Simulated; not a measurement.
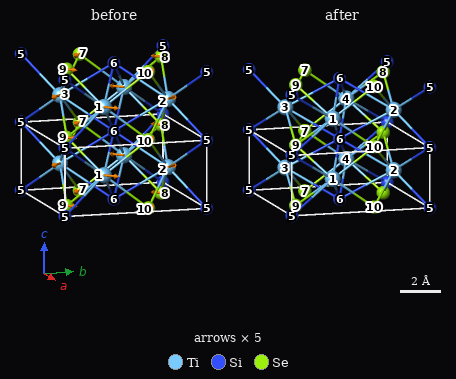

The structure of crystalline Ti2SiSe2 (a generated structure, set up in P4/mbm) (coarse preliminary run) before (left) and after (right) a relaxation, at one scale. The orange arrows give the displacements (the part carried along by the change of the cell is left out), 5 times their true length.

The picture is a ball-and-stick view of the cell of the calculation, repeated 1 × 1 × 2 with one cell outlined, seen slightly off an axis.

Level of theory: DFT PBE, scalar-relativistic, plane waves, PAW.

Input
```yaml
crystal:
  lattice:
    - [7.59424411, 0.0, 0.0]
    - [0.0, 7.59424411, 0.0]
    - [0.0, 0.0, 3.55267269]
  atoms:
    - { symbol: Ti, position: [0.82750803, 0.32750803, 0.5], spin: 1.0 }
    - { symbol: Ti, position: [0.67249197, 0.82750803, 0.5], spin: 1.0 }
    - { symbol: Ti, position: [0.32750803, 0.17249197, 0.5], spin: 1.0 }
    - { symbol: Ti, position: [0.17249197, 0.67249197, 0.5], spin: 1.0 }
    - { symbol: Si, position: [0.0, 0.0, 0.0] }
    - { symbol: Si, position: [0.5, 0.5, 0.0] }
    - { symbol: Se, position: [0.12829243, 0.37170757, 0.0] }
    - { symbol: Se, position: [0.37170757, 0.87170757, 0.0] }
    - { symbol: Se, position: [0.62829243, 0.12829243, 0.0] }
    - { symbol: Se, position: [0.87170757, 0.62829243, 0.0] }
basis:
  ecutwfc: 420
kpoints:
  mp_grid: { grid: [2, 2, 6] }
hamiltonian:
  xc: pbe
scf:
  occupations: { method: gaussian, width: 0.1 }
  lower_state_search: "off"
output:
  forces: true
  stress: true
  eigenvalues: true
  populations: true
magnetization:
  spin_polarized: true
relax:
  adjacent_minimum: "off"
  f_tol: 0.04
  max_steps: 70
  cell: { stress_tol: 0.4 }
```

Command:
```bash
dft run input.yaml --threads 1 --pin off --max-ram 2560MiB --backend cpu --events-out ev --progress --plain --runs-dir out
```

Question: What changed between the two?

Answer: The largest moves relative to the cell, 0.18 Å, are those of Ti1, Ti2, Ti3 and Ti4. Ti1 goes along [1 1 0]. By element the largest moves are Ti 0.18 Å, Se 0.12 Å. Si stays in place. The drawn cell changes as follows: a = b 7.594 → 7.395 Å (−2.6 %), c 3.553 → 3.143 Å (−11.5 %); the volume changes by −16.1 %. Near-neighbour distances that change, for instance: Se10–Se10 3.553 → 3.143 Å, Ti1–Ti1 3.553 → 3.143 Å, Ti1–Se10 2.913 → 2.693 Å, Se7–Se10 2.756 → 2.927 Å. The space group stays P4/mbm (No. 127). The energy falls by 2.398 eV per cell of the calculation in 5 accepted moves (6 points after the start). The largest force component goes from 1 to 0.0076 eV/Å. Pressure: −11.46 GPa at the start and 0.00 GPa at the end. At 1 point the geometry stayed and the basis and grid were re-selected for the new cell (energy shift of 3.8 meV per cell of the calculation at most each time). The program noted that the starting moments weren't kept. The run took 9.5 min on 1 thread of Intel(R) Xeon(R) Processor @ 2.50GHz (Skylake/Cascade Lake) (shared host), peak memory 0.73 GiB.

Limits of the set-up: the k-point mesh may be coarse for a cell with partly filled bands.
